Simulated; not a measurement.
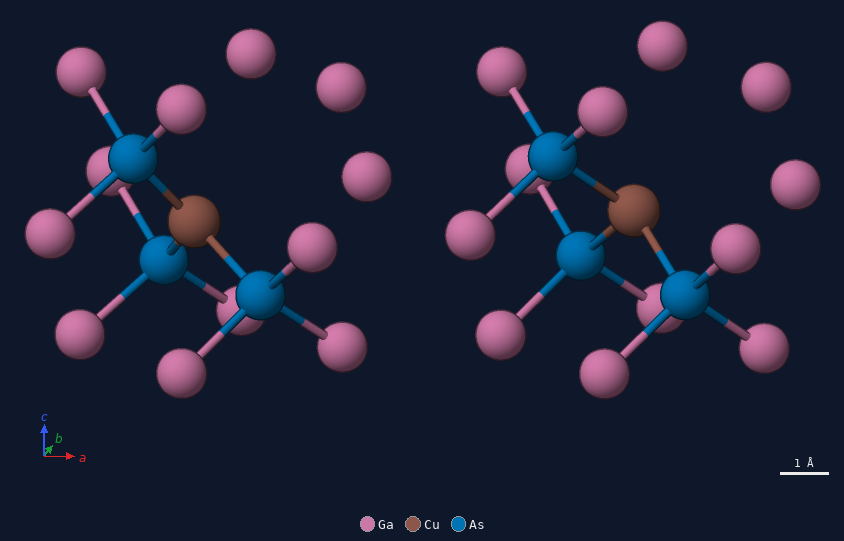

Two geometries of a defect cell of composition Ga$_{31}$CuAs$_{31}$ (cell charge +1), drawn at one scale. One is the start of a relaxation, the other its converged end. A ball-and-stick model of the atoms within 4.2 Å of the atom that moves most (axes of the cell of the calculation (origin shifted)), seen slightly off an axis.

Method: DFT, PBEsol, PAW, plane waves. Settings: plane-wave cutoff 420 eV; k-point mesh 1 × 1 × 1; mesh shifted by (0.25, 0.25, 0.25); no spin polarisation; atoms relaxed in a fixed cell; force threshold 0.03 eV/Å; at most 80 steps.

**Which geometry has the lower energy?**

The left one is the relaxed one. The atom that moves furthest is the Cu atom (0.45 Å along [−3 −2 −2]). Largest moves by element: Cu 0.45 Å, Ga 0.30 Å, As 0.14 Å. The lattice vectors keep their values. Some distances before and after: As–Cu 2.468 → 2.272 Å, As–Cu 2.437 → 2.289 Å, As–Cu 2.446 → 2.367 Å, As–Ga 2.419 → 2.494 Å. Among the angles between lasting bonds that change: As–Cu–As 108.6° → 125.4°, Ga–As–Cu 108.4° → 120.2°, Ga–As–Cu 109.8° → 100.5°. Over 8 geometry steps the energy falls by 0.771 eV per cell of the calculation. The largest force component goes from 0.73 to 0.023 eV/Å. Cost: 11 s on 1 × NVIDIA GB200 with 8 threads of Arm Neoverse-V2, peak memory 2.1 GiB.

Limits of the set-up: the cell is charged, on a uniform background, and energies carry no finite-size correction.
